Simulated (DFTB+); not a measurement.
# Run report: CH5AlO, geometry relaxation

The run: geometry relaxation of CH5AlO, SMILES C[O][AlH2]. Method and program: GFN2-xTB, R-SCC, dispersion built in (DFTB+ 25.1).

The geometry comes from this level: GFN2-xTB.

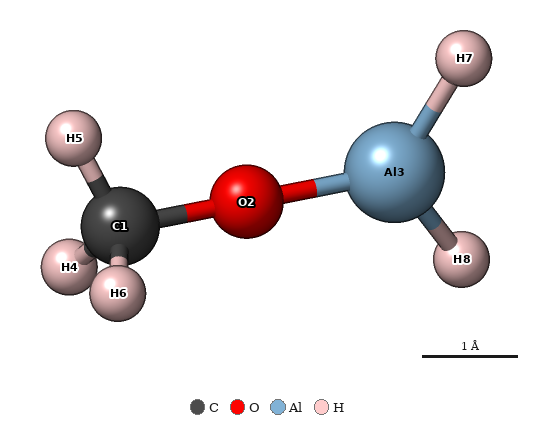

**Figure 1.** The input geometry (ball-and-stick view, seen at a tilt; atoms are numbered from 1 in the order of the input). Sticks mark near contacts. Bond lengths as drawn: Al–H 1.53 Å, Al–O 1.64 Å, C–H 1.09 Å and C–O 1.40 Å.

**The input (dftb_in.hsd)**
```
# GFN2-XTB geometry optimisation
Geometry = GenFormat {
  <<< "start.gen"
}
Driver = gDIIS {
  MovedAtoms = 1:-1
  MaxForceComponent = 0.001
  MaxSteps = 100
  AppendGeometries = Yes
}
Hamiltonian = xTB {
  Method = "GFN2-xTB"
}
Analysis = {
  PrintForces = Yes
}
Options = {
  WriteResultsTag = Yes
}
ParserOptions = {
  ParserVersion = 14
}
```

**File start.gen**
```
8 C
C O Al H
   1  1     -0.529740      1.185050     -0.427750
   2  2      0.012590     -0.030760      0.011880
   3  3      0.650280     -1.454480      0.524800
   4  4     -1.204770      1.008090     -1.267310
   5  4      0.270570      1.855540     -0.748210
   6  4     -1.086720      1.658460      0.384440
   7  4      2.075810     -1.487150      1.086320
   8  4     -0.188010     -2.734740      0.435830
```

Launch command:
```bash
dftb+ > dftb.out
```

**What the program printed**
```
|  DFTB+ development version (commit: a23bfb2)

Reading input file 'dftb_in.hsd'
Parser version: 14

--------------------------------------------------------------------------------
WARNING!
-> This driver is deprecated and will be removed in future versions.
Please use the GeometryOptimisation driver instead.
Path: dftbplusinput/Driver/gDIIS
Line: 5-10 (File: dftb_in.hsd)

Processed input in HSD format written to 'dftb_pin.hsd'

Starting initialization...
--------------------------------------------------------------------------------
OpenMP threads:              1
Chosen random seed:          184679797
Current stacksize:           unlimited
Mode:                        Modified gDIIS relaxation
WARNING!
-> This geometry optimisation method requires force related energies for accurate minimisation.
Self consistent charges:     Yes
SCC-tolerance:                 0.100000E-04
Max. scc iterations:                    100
Shell resolved Hubbard:      Yes
Spin polarisation:           No
Nr. of up electrons:             9.000000
Nr. of down electrons:           9.000000
Periodic boundaries:         No
Electronic solver:           Relatively robust
Mixer:                       Broyden mixer
Mixing parameter:                  0.200000
Nr. of chrg. vec. in memory:            100
Max. SCC-cycles:                        100
Nr. of moved atoms:                       8
Max. nr. of geometry steps:             100
Force tolerance:               0.100000E-02
tblite library version:      0.3.0
-> parametrization:          GFN2-xTB
-> repulsion:                Yes
-> dispersion:               Yes
-> halogen bonding:          No
-> electrostatics:           Yes
   -> isotropic:             Yes
   -> anisotropic:           Yes
   -> third-order:           Yes
Electronic temperature:              0.950045E-03 H      0.258520E-01 eV
Initial charges:             Set automatically (system chrg:   0.000E+00)
Included shells:             C:  s, p
                             O:  s, p
                            Al:  s, p, d
                             H:  s
Extra options:
                             Mulliken analysis
Force type                   original

--------------------------------------------------------------------------------

***  Geometry step: 0

 iSCC Total electronic   Diff electronic      SCC error
    1   -0.98436143E+01    0.00000000E+00    0.31322965E+01
    2   -0.99112102E+01   -0.98436143E+01    0.28413124E+01
    3   -0.99152949E+01   -0.67595861E-01    0.96266945E+00
    4   -0.99477071E+01   -0.40846500E-02    0.80713588E+00
    5   -0.99663276E+01   -0.32412258E-01    0.26167865E+00
    6   -0.99739395E+01   -0.18620486E-01    0.10632207E+00
    7   -0.99738275E+01   -0.76118623E-02    0.76799760E-01
    8   -0.99746245E+01    0.11196078E-03    0.25595304E-01
    9   -0.99746726E+01   -0.79695386E-03    0.16460323E-01
   10   -0.99747772E+01   -0.48115755E-04    0.21649273E-02
   11   -0.99747938E+01   -0.10467262E-03    0.41839104E-02
   12   -0.99747821E+01   -0.16571310E-04    0.96018496E-03
   13   -0.99747788E+01    0.11746208E-04    0.21995196E-03
   14   -0.99747785E+01    0.32903093E-05    0.14197187E-03
   15   -0.99747783E+01    0.25771586E-06    0.67631475E-05

Total Energy:                       -9.8879197413 H         -269.0640 eV
Extrapolated to 0K:                 -9.8879197413 H         -269.0640 eV
Total Mermin free energy:           -9.8879197413 H         -269.0640 eV
Force related energy:               -9.8879197413 H         -269.0640 eV

Maximal force component:             0.530159E-03
Averaged force norm:                 0.282454E-03

Geometry converged

--------------------------------------------------------------------------------
--------------------------------------------------------------------------------
--------------------------------------------------------------------------------
Missing                                +       0.01 (100.0%)       0.01 (100.0%)
Total                                  =       0.01 (100.0%)       0.01 (100.0%)
--------------------------------------------------------------------------------
```

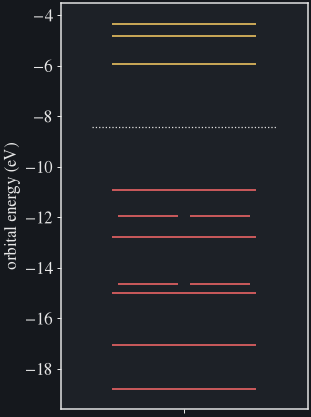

**Figure 2.** Orbital energies near the frontier; the dotted line parts filled from empty levels, and levels within 0.02 eV of each other stand side by side. Highest filled −10.91 eV, lowest empty −5.94 eV, 4.97 eV apart.

**Key numbers**

- outcome: converged
- Mermin free energy: −9.887920 hartree
- basis functions: 22
- largest force: 0.028 eV/Å
- HOMO: −10.91 eV
- LUMO: −5.94 eV
- dipole moment: 1.51 D
- hardware: 1 thread of Intel Xeon (Granite Rapids), 32 GiB of memory available, shared host
- peak memory: 0.071 GiB

**Remarks**

Settings noted for this run: optimiser.

Timing: the DFTB+ run behind this (8 atoms in its input) took 0.04 s of wall time on one thread of Intel Xeon 6975P-C (Granite Rapids). The machine was shared with other jobs, which can slow a run.
